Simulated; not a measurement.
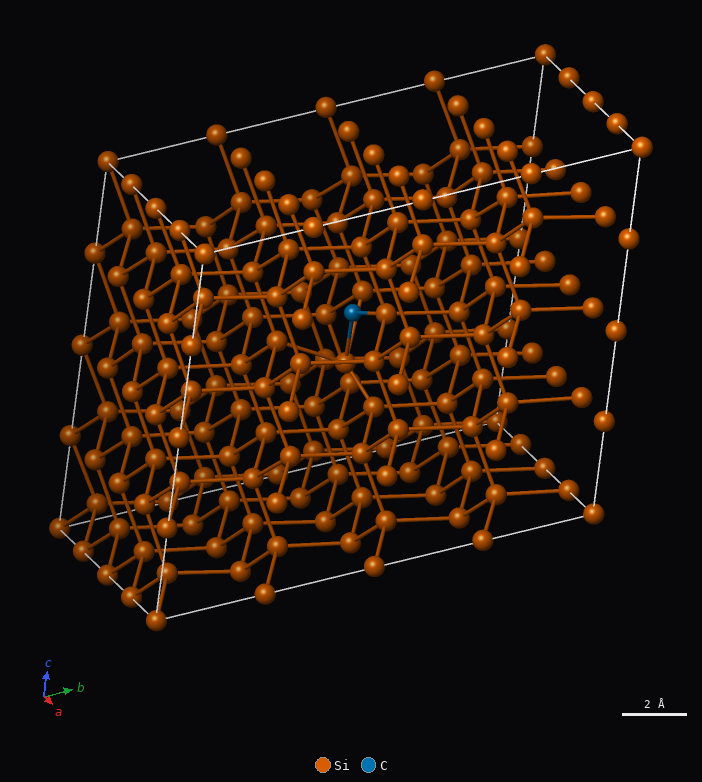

Fig. 1: The starting structure (ball-and-stick view of the cell of the calculation, seen slightly off an axis).

Geometry relaxation of Si128C (charge +2) (part 1 of 3)

Si128C (defect cell, 129 atoms in the cell, total charge +2), computed with DFT, PBEsol, PAW, plane waves.

The program's output
```
Pseudopotentials: kind: paw
Functional definition: PBEsol
  exchange = pbesol_x
  correlation = pbesol_c
Crystal: 129 atoms, lattice volume = 2565.598 Å³
Basis set: ecut = 420 eV, 50237 PW (Γ), exchange–correlation on 216×216×216 points (8 copies of the dense FFT grid, shifted against one another)
Bands: 387, of which v1, the nominal top of the filled ones, is band 257 counted from 1 (256 counted from 0)
Symmetry: 1 space group operations
k-points: 1
Non-local potential: Si, projectors of the file, l = 0: 2, l = 1: 2, l = 2: 2
Non-local potential: C, projectors of the file, l = 0: 2, l = 1: 2, l = 2: 1
PAW form: soft (Blöchl's): semilocal exchange-correlation on the pseudo side does not see the compensation charge
PAW frozen core: Si, regenerated for the run's functional, and the local potential with it (the file was generated under x = pbe(κ = 0.804, μ = 0.2195149727645171), c = pbe(β = 0.06672455060314922))
PAW frozen core: C, regenerated for the run's functional, and the local potential with it (the file was generated under x = pbe(κ = 0.804, μ = 0.2195149727645171), c = pbe(β = 0.06672455060314922))
PAW one-centre angular grid: Si, 110 points (default); XC on 64 Gauss nodes
PAW one-centre angular grid: C, 110 points (default); XC on 64 Gauss nodes
Initial density: superposition of atomic densities (chi_scale 0.1, normalization cell, long waves kept (reshape's long-wave potential 0.17 eV rms))
Starting moments: Σ|m| = 1.998 μB on 6 of 129 sites
Initial wavefunctions: pseudopotential atomic-orbital guess
Functional: x = pbesol(κ = 0.804, μ = 0.12345679012345678), c = pbesol(β = 0.046)
SCF iter   1: F=—  HF=-79808.277392 eV  |F-HF|=—  |Δ(HF+E_count)|=         —  Δρ=2.38e-2 (↑2.38e-2 ↓2.38e-2)  dr2=5.65e1  dr2_m=4.81e-2  M=0.957 μB ∫|m|=1.086 μB  β_m=0.30  ethr=3.10e-3  ⟨swp⟩=6.0  Hψ=3594  notcnv=0  defer=163
preconditioner: auto → Kerker (q_TF=auto, 2.087 Å⁻¹)  [metal: Δε(μ)=0.002 eV  Ē_g=7.978 eV  σ=0.010 eV  W_gap=0.04  n_scr=410 (ndim 8)  ℏωp=16.6 eV  f_vac=0.000  D(μ)=49.93/eV (n_scr^D=282)]
spin=Collinear: Kerker preconditioning applied to the charge; magnetization (m = ρ↑ − ρ↓) channel mixes plain (no charge-response kernel on spin).
SCF iter   2: F=—  HF=-79801.845383 eV  |F-HF|=—  |Δ(HF+E_count)|=    6.43e0  Δρ=1.81e-2 (↑1.79e-2 ↓1.81e-2)  dr2=3.39e1  dr2_m=3.57e-2  M=0.272 μB ∫|m|=0.763 μB  β_m=0.30  ethr=3.10e-3  ⟨swp⟩=1.5  Hψ=893  notcnv=0  defer=189
preconditioner: auto → Resta (q_TF=auto, 2.087 Å⁻¹)  ε∞=5.4  [insulator: Δε(μ)=0.037 eV  Ē_g=7.939 eV  σ=0.010 eV  W_gap=0.73  n_scr=410 (ndim 8)  ℏωp=16.6 eV  f_vac=0.000  D(μ)=23.72/eV (n_scr^D=112)  ε∞_Penn≈5.4]
spin=Collinear: Resta preconditioning applied to the charge; magnetization (m = ρ↑ − ρ↓) channel mixes plain (no charge-response kernel on spin).
SCF iter   3: F=—  HF=-79792.413118 eV  |F-HF|=—  |Δ(HF+E_count)|=    9.43e0  Δρ=3.27e-3 (↑3.07e-3 ↓3.27e-3)  dr2=1.25e0  dr2_m=2.37e-2  M=0.367 μB ∫|m|=0.643 μB  β_m=0.30  ethr=3.10e-3  ⟨swp⟩=3.5  Hψ=1068  notcnv=0  defer=189
SCF iter   4: F=—  HF=-79792.387739 eV  |F-HF|=—  |Δ(HF+E_count)|=   2.54e-2  Δρ=2.46e-3 (↑2.46e-3 ↓2.36e-3)  dr2=5.92e-1  dr2_m=1.38e-2  M=0.286 μB ∫|m|=0.524 μB  β_m=0.30  ethr=2.43e-4  ⟨swp⟩=2.0  Hψ=719  notcnv=0  defer=247
SCF iter   5: F=—  HF=-79792.467832 eV  |F-HF|=—  |Δ(HF+E_count)|=   8.01e-2  Δρ=1.18e-3 (↑1.10e-3 ↓1.18e-3)  dr2=2.13e-1  dr2_m=6.13e-3  M=0.366 μB ∫|m|=0.672 μB  β_m=0.30  ethr=1.15e-4  ⟨swp⟩=4.0  Hψ=1253  notcnv=0  defer=244
SCF iter   6: F=—  HF=-79792.507223 eV  |F-HF|=—  |Δ(HF+E_count)|=   3.94e-2  Δρ=7.13e-4 (↑7.13e-4 ↓7.01e-4)  dr2=7.94e-2  dr2_m=4.16e-3  M=0.217 μB ∫|m|=0.565 μB  β_m=0.30  ethr=4.14e-5  ⟨swp⟩=2.5  Hψ=553  notcnv=0  defer=244
SCF iter   7: F=—  HF=-79792.516744 eV  |F-HF|=—  |Δ(HF+E_count)|=   9.52e-3  Δρ=5.15e-4 (↑4.06e-4 ↓5.15e-4)  dr2=1.18e-2  dr2_m=2.90e-3  M=0.208 μB ∫|m|=0.503 μB  β_m=0.30  ethr=1.54e-5  ⟨swp⟩=3.0  Hψ=834  notcnv=0  defer=244
Mixer restart at iter 7: flushing history
spin-set hold released at iteration 7 (site moments contracting): the magnetisation degrees of freedom join the quasi-Newton model from the next iteration; the mixer history was flushed
SCF iter   8: F=—  HF=-79792.524338 eV  |F-HF|=—  |Δ(HF+E_count)|=   7.59e-3  Δρ=4.06e-4 (↑4.06e-4 ↓3.24e-4)  dr2=6.31e-3  dr2_m=2.07e-3  M=0.171 μB ∫|m|=0.451 μB  β_m=0.44  ethr=2.29e-6  ⟨swp⟩=2.0  Hψ=1295  notcnv=0  defer=244
SCF iter   9: F=—  HF=-79792.527171 eV  |F-HF|=—  |Δ(HF+E_count)|=   2.83e-3  Δρ=3.16e-4 (↑2.06e-4 ↓3.16e-4)  dr2=4.43e-3  dr2_m=1.09e-3  M=0.166 μB ∫|m|=0.419 μB  β_m=0.50  ethr=1.23e-6  ⟨swp⟩=2.0  Hψ=792  notcnv=0  defer=244
SCF iter  10: F=—  HF=-79792.530012 eV  |F-HF|=—  |Δ(HF+E_count)|=   2.84e-3  Δρ=1.26e-4 (↑1.26e-4 ↓1.13e-4)  dr2=1.46e-4  dr2_m=3.12e-4  M=0.116 μB ∫|m|=0.323 μB  β_m=0.78  ethr=8.61e-7  ⟨swp⟩=2.0  Hψ=1048  notcnv=0  defer=244
SCF iter  11: F=—  HF=-79792.530829 eV  |F-HF|=—  |Δ(HF+E_count)|=   8.17e-4  Δρ=7.33e-5 (↑6.80e-5 ↓7.33e-5)  dr2=8.90e-5  dr2_m=1.13e-4  M=0.079 μB ∫|m|=0.231 μB  β_m=0.89  ethr=2.85e-8  ⟨swp⟩=4.0  Hψ=1568  notcnv=0  defer=244
SCF iter  12: F=—  HF=-79792.531124 eV  |F-HF|=—  |Δ(HF+E_count)|=   2.96e-4  Δρ=5.50e-5 (↑5.50e-5 ↓3.10e-5)  dr2=1.05e-4  dr2_m=4.10e-5  M=0.053 μB ∫|m|=0.157 μB  β_m=0.95  ethr=1.73e-8  ⟨swp⟩=3.5  Hψ=1702  notcnv=0  defer=244
SCF iter  13: F=—  HF=-79792.531276 eV  |F-HF|=—  |Δ(HF+E_count)|=   1.52e-4  Δρ=2.68e-5 (↑1.86e-5 ↓2.68e-5)  dr2=2.74e-5  dr2_m=1.09e-5  M=0.028 μB ∫|m|=0.087 μB  β_m=0.97  ethr=1.73e-8  ⟨swp⟩=3.0  Hψ=1560  notcnv=0  defer=244
SCF iter  14: F=—  HF=-79792.531327 eV  |F-HF|=—  |Δ(HF+E_count)|=   5.12e-5  Δρ=1.12e-5 (↑1.12e-5 ↓1.11e-5)  dr2=8.78e-6  dr2_m=2.55e-6  M=0.012 μB ∫|m|=0.042 μB  β_m=0.99  ethr=4.38e-9  ⟨swp⟩=18.5  Hψ=6448  notcnv=0
SCF iter  15: F=—  HF=-79792.531340 eV  |F-HF|=—  |Δ(HF+E_count)|=   1.24e-5  Δρ=5.66e-6 (↑5.38e-6 ↓5.66e-6)  dr2=1.77e-6  dr2_m=6.25e-7  M=0.004 μB ∫|m|=0.019 μB  β_m=0.99  ethr=1.71e-9  ⟨swp⟩=6.0  Hψ=3221  notcnv=0
SCF iter  16: F=—  HF=-79792.531342 eV  |F-HF|=—  |Δ(HF+E_count)|=   2.22e-6  Δρ=3.73e-6 (↑2.67e-6 ↓3.73e-6)  dr2=5.95e-7  dr2_m=2.19e-7  M=0.001 μB ∫|m|=0.010 μB  β_m=1.00  ethr=3.43e-10  ⟨swp⟩=4.5  Hψ=2203  notcnv=0
SCF iter  17: F=-79792.531342 eV  HF=-79792.531342 eV  |F-HF|=1.23e-7  |Δ(HF+E_count)|=   6.22e-7  Δρ=2.36e-6 (↑2.36e-6 ↓1.69e-6)  dr2=2.74e-7  dr2_m=8.71e-8  M=0.001 μB ∫|m|=0.006 μB  ethr=1.16e-10  ⟨swp⟩=4.0  Hψ=2322  notcnv=0
WARN: the starting moments were not kept: the SCF closed with an absolute magnetisation of 6.4e-3 μB, where they sum to 1.998 μB in size (6 sites). That is at most 0.1 of that sum. Measured as dr2_m measures the in/out step, that magnetisation stands 6.7e-7 eV from none, at or under the dr2_threshold of 2.3e-5 eV: it is no larger than a step whose dr2_m would equal this threshold. The system may h
SCF 1 converged in 17 iterations: F = -79792.531342 eV  dr2 = 2.74e-7
  greatest PAW one-centre occupation: 0.714 electrons in one spin orbital (limit 2), on the Si atom at site 11 (counted from 0), in its partial waves of l = 0
relax step   1: F+E_penalty+E_count = -79792.53134235 eV  Δ(F+E_penalty+E_count) = +0.000e0 eV  max|allowed force component| = 2.078e1 eV/Å  Δτ_max = 0.0000 Å  (17 SCF iters, dr2 threshold 2.25e-5 eV, accepted)
Initial density: handed on by an earlier stage of this run
Starting moments: Σ|m| = 1.998 μB on 6 of 129 sites; this step starts from the density that it was given
Initial wavefunctions: those handed on with the density
iter 1 solved again at ethr=2.44e-4 eV; its pass at ethr=3.10e-3 eV (dr2=1.25e0 eV) is discarded
preconditioner: auto → Resta (q_TF=auto, 2.087 Å⁻¹)  ε∞=5.5  [insulator: Δε(μ)=0.073 eV  Ē_g=7.804 eV  σ=0.010 eV  W_gap=0.95  n_scr=410 (ndim 8)  ℏωp=16.6 eV  f_vac=0.000  D(μ)=9.58/eV (n_scr^D=26)  ε∞_Penn≈5.5]
spin=Collinear: Resta preconditioning applied to the charge; magnetization (m = ρ↑ − ρ↓) channel mixes plain (no charge-response kernel on spin).
the starting moments were not kept: the SCF closed with an absolute magnetisation of 1.6e-3 μB, where they sum to 1.998 μB in size (6 sites). That is at most 0.1 of that sum. Measured as dr2_m measures the in/out step, that magnetisation stands 1.0e-7 eV from none, at or under the dr2_threshold of 1.0e-4 eV: it is no larger than a step whose dr2_m would equal this threshold.
relax step   2: F+E_penalty+E_count = -79798.79516064 eV  Δ(F+E_penalty+E_count) = -6.264e0 eV  max|allowed force component| = 4.581e0 eV/Å  Δτ_max = 0.1914 Å  (7 SCF iters, dr2 threshold 1.00e-4 eV, accepted)
[... from here on the SCF iterations and repeated set-up lines of each step are left out, up to the last step ...]
relax step   3: F+E_penalty+E_count = -79800.02238109 eV  Δ(F+E_penalty+E_count) = -1.227e0 eV  max|allowed force component| = 1.052e0 eV/Å  Δτ_max = 0.1948 Å  (6 SCF iters, dr2 threshold 1.00e-4 eV, accepted)
relax step   4: F+E_penalty+E_count = -79800.53246565 eV  Δ(F+E_penalty+E_count) = -5.101e-1 eV  max|allowed force component| = 7.992e-1 eV/Å  Δτ_max = 0.2000 Å  (6 SCF iters, dr2 threshold 6.92e-5 eV, accepted)
relax step   5: F+E_penalty+E_count = -79800.80343676 eV  Δ(F+E_penalty+E_count) = -2.710e-1 eV  max|allowed force component| = 3.283e-1 eV/Å  Δτ_max = 0.1947 Å  (6 SCF iters, dr2 threshold 3.99e-5 eV, accepted)
relax step   6: F+E_penalty+E_count = -79800.80284497 eV  Δ(F+E_penalty+E_count) = +5.918e-4 eV  max|allowed force component| = 3.072e-1 eV/Å  Δτ_max = 0.1907 Å  (6 SCF iters, dr2 threshold 1.82e-5 eV, rejected (line search))
relax step   7: F+E_penalty+E_count = -79800.88422591 eV  Δ(F+E_penalty+E_count) = -8.079e-2 eV  max|allowed force component| = 1.391e-1 eV/Å  Δτ_max = 0.0953 Å  (8 SCF iters, accepted)
SCF 8 converged in 6 iterations: F = -79800.901084 eV  dr2 = 7.93e-7
relax step   8: F+E_penalty+E_count = -79800.90108371 eV  Δ(F+E_penalty+E_count) = -1.686e-2 eV  max|allowed force component| = 1.389e-1 eV/Å  Δτ_max = 0.0578 Å  (6 SCF iters, dr2 threshold 3.26e-6 eV, accepted)
SCF 9 converged in 5 iterations: F = -79800.903721 eV  dr2 = 6.62e-7
relax step   9: F+E_penalty+E_count = -79800.90372099 eV  Δ(F+E_penalty+E_count) = -2.637e-3 eV  max|allowed force component| = 4.055e-2 eV/Å  Δτ_max = 0.0125 Å  (5 SCF iters, dr2 threshold 3.46e-6 eV, accepted)
SCF iter   1: F=—  HF=-79800.905441 eV  |F-HF|=—  |Δ(HF+E_count)|=         —  Δρ=7.53e-5 (↑7.20e-5 ↓7.53e-5)  dr2=5.64e-4  dr2_m=2.57e-6  M=-0.000 μB ∫|m|=0.002 μB  β_m=0.30  ethr=9.55e-7  ⟨swp⟩=3.0  Hψ=1444  notcnv=0  defer=250
preconditioner: auto → Resta (q_TF=auto, 2.087 Å⁻¹)  ε∞=5.5  [insulator: Δε(μ)=0.096 eV  Ē_g=7.807 eV  σ=0.010 eV  W_gap=0.98  n_scr=410 (ndim 8)  ℏωp=16.6 eV  f_vac=0.000  D(μ)=3.16/eV (n_scr^D=0)  ε∞_Penn≈5.5]
spin=Collinear: Resta preconditioning applied to the charge; magnetization (m = ρ↑ − ρ↓) channel mixes plain (no charge-response kernel on spin).
SCF iter   2: F=—  HF=-79800.905369 eV  |F-HF|=—  |Δ(HF+E_count)|=   7.23e-5  Δρ=5.10e-5 (↑4.89e-5 ↓5.10e-5)  dr2=2.09e-4  dr2_m=1.44e-6  M=-0.000 μB ∫|m|=0.001 μB  β_m=0.54  ethr=1.10e-7  ⟨swp⟩=2.0  Hψ=894  notcnv=0  defer=250
SCF iter   3: F=—  HF=-79800.905318 eV  |F-HF|=—  |Δ(HF+E_count)|=   5.09e-5  Δρ=1.41e-5 (↑1.41e-5 ↓1.41e-5)  dr2=1.65e-5  dr2_m=1.47e-7  M=-0.000 μB ∫|m|=0.001 μB  β_m=0.61  ethr=4.07e-8  ⟨swp⟩=2.0  Hψ=1036  notcnv=0  defer=250
SCF iter   4: F=—  HF=-79800.904147 eV  |F-HF|=—  |Δ(HF+E_count)|=   1.17e-3  Δρ=2.60e-6 (↑2.60e-6 ↓2.24e-6)  dr2=8.67e-7  dr2_m=7.25e-9  M=-0.000 μB ∫|m|=0.000 μB  β_m=0.72  ethr=3.22e-9  ⟨swp⟩=2.0  Hψ=1038  notcnv=0  defer=250
SCF iter   5: F=—  HF=-79800.904147 eV  |F-HF|=—  |Δ(HF+E_count)|=   6.37e-9  Δρ=7.75e-7 (↑7.75e-7 ↓7.57e-7)  dr2=1.89e-7  dr2_m=6.16e-10  M=-0.000 μB ∫|m|=0.000 μB  β_m=0.75  ethr=1.69e-10  ⟨swp⟩=2.0  Hψ=1038  notcnv=0  defer=250
SCF iter   6: F=-79800.904147 eV  HF=-79800.904147 eV  |F-HF|=7.63e-9  |Δ(HF+E_count)|=   1.47e-9  Δρ=2.91e-7 (↑2.91e-7 ↓2.81e-7)  dr2=1.96e-8  dr2_m=5.67e-11  M=-0.000 μB ∫|m|=0.000 μB  ethr=1.95e-11  ⟨swp⟩=9.0  Hψ=3468  notcnv=0
the starting moments were not kept: the SCF closed with an absolute magnetisation of 2.6e-5 μB, where they sum to 1.998 μB in size (6 sites). That is at most 0.1 of that sum. Measured as dr2_m measures the in/out step, that magnetisation stands 9.5e-12 eV from none, at or under the dr2_threshold of 1.0e-7 eV: it is no larger than a step whose dr2_m would equal this threshold.
SCF 10 converged in 6 iterations: F = -79800.904147 eV  dr2 = 1.96e-8
relax step  10: F+E_penalty+E_count = -79800.90414692 eV  Δ(F+E_penalty+E_count) = -4.259e-4 eV  max|allowed force component| = 8.375e-3 eV/Å  Δτ_max = 0.0066 Å  (6 SCF iters, accepted)
```

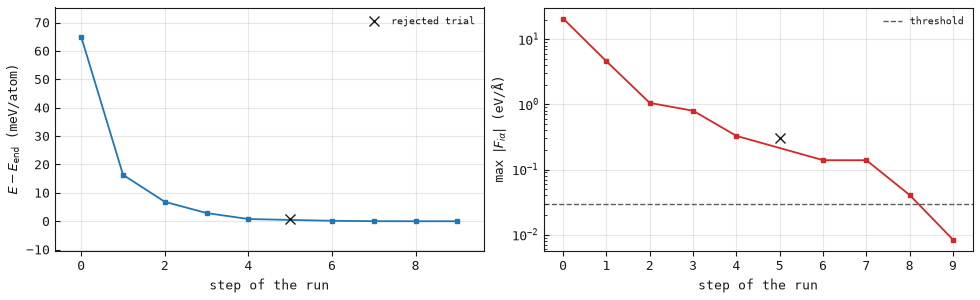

Fig. 2: Progress of the relaxation, step by step (the first geometry is step 0 here and step 1 in the log).

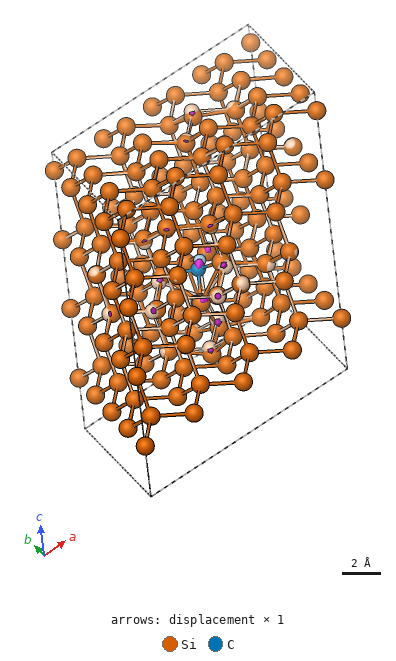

Fig. 3: Start (faint) and end (solid) with the displacements as pink arrows, at true length (ball-and-stick view of the cell of the calculation (origin shifted), seen slightly off an axis). The energy falls by 64.9 meV per atom in 9 geometry steps. Largest force component: 21 eV/Å at the start, 0.0084 eV/Å at the end. The line search rejected the trial step at point 5 (counted from 0) and went back. C129 moves most: 0.67 Å. By element the largest moves are C 0.67 Å, Si 0.64 Å. The lattice vectors keep their values. Among the contacts that change: Si12–Si57 1.664 → 2.325 Å, Si123–C129 2.577 → 1.964 Å, Si90–C129 2.566 → 1.964 Å, Si28–C129 1.645 → 1.938 Å. New bonds form: Si123–C129 (2.58 → 1.96 Å), Si90–C129 (2.57 → 1.96 Å). Among the angles that change: Si12–Si123–Si107 89.3° → 65.1°, Si12–Si90–Si74 87.6° → 65.1°, Si90–Si12–C129 67.1° → 49.5°. (Atoms are counted from 1 in the order of the input.)

```
SCF converged after 6 iterations
Magnetization: -0.0000 μB (257.0000 up, 257.0000 down)
Absolute magnetization: 0.0000 μB (∫|ρ↑−ρ↓|, with the PAW one-centre terms)
Spin contamination: 0.0000 ħ² per cell (⟨S²⟩ above its minimum at these occupations)
Per-site moments (μB) at R_I (Å): [(3.178719311415917e-8, 0.969330122128078), (-1.6652223914666233e-9, 0.963231926188823), (-8.91978860934444e-9, 0.9632011625498332), (2.794919730608546e-8, 0.9701498983374293), (2.851412921002952e-8, 0.9698139476446481), (-2.5735705613903846e-9, 0.9556373162997438), (4.292478512601854e-8, 0.9704064519208055), (-1.4042186280118315e-9, 0.9673456703275287), (4.552053
Free energy (F): -79800.904147 eV
Harris-Foulkes:  -79800.904147 eV  (|F-HF|=7.63e-9)
Internal energy: -79800.902283 eV  (E = F + TS)
E sigma→0 (E₀):  -79800.903215 eV
Entropy (-TS):   -0.001864 eV (-0.014 meV/atom)
Fermi energy:    6.145397 eV
--- Per-component energies (eV) ---
  E_band       = 570.231050
  E_kinetic    = 5230.431527
  E_local      = -3731.106283  (includes V_loc(G=0)·N_el)
  E_nonlocal   = 3348.600406
  E_hartree    = 1035.360878
  E_xc         = -7025.098898
  E_vxc        = -6026.351707  (∫ρ·V_xc dr)
  E_paw        = -63959.474695  (= ΣΔE_a)
  E_vpaw       = -322.064913  (= ΣTr[D̂ρ^β])
  E_aug_tail   = 0.000769  (compensation charges beyond the density's cutoff)
  E_ewald      = -14703.676851
  E_core_change = 4.060865  (= ΣΔE_core)
  E_smearing   = -0.001864  (= −TS)
  E_closure    = -0.000000  (closes the sum)
  E_deformation_potential = 25.204571  (in the stress; not in F)
  Σ components = -79800.904147   (vs F -79800.904147, Δ=0.00e0)
```

A run of the PBEsol relaxation behind this (129 atoms in its input) needed 34 s of wall time on one NVIDIA H100 GPU, with 4 threads of AMD EPYC 7R13. The command was `dft run in.yaml --threads 4 --pin off --max-ram 38950MiB --runs-dir r --events-out ev --progress --plain --backend cuda --devices 0, --max-vram 37GiB`. The host was shared, and the program was a development build.
